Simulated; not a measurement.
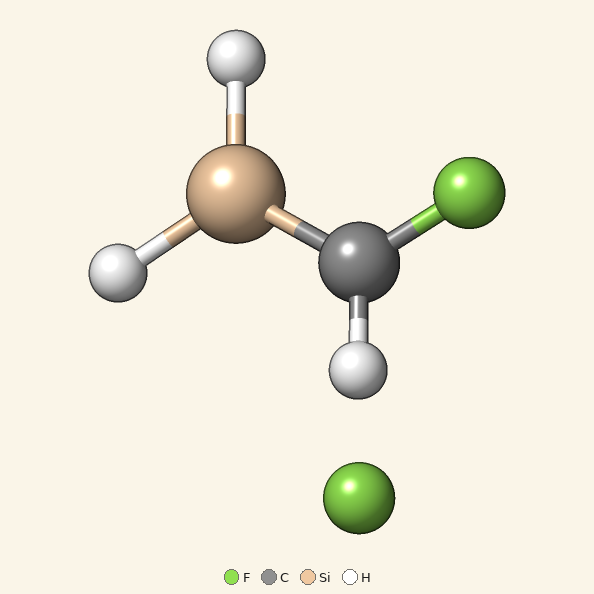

Charge −1, singlet. Computed geometry: PBE0-D4/def2-TZVPD optimisation. No frequency run is at hand to confirm it as a minimum. Properties computed with RKS B3LYP-D4/def2-TZVPPD.

What does the calculation give?

The species is CH3F2Si(-).
- dispersion correction: −19.2 kJ/mol

Cost: the B3LYP-D4/def2-TZVPPD run behind this (7 atoms in its input) took 3.2 s on 2 threads of Arm Neoverse V2. The host was shared, and the program was a development build.
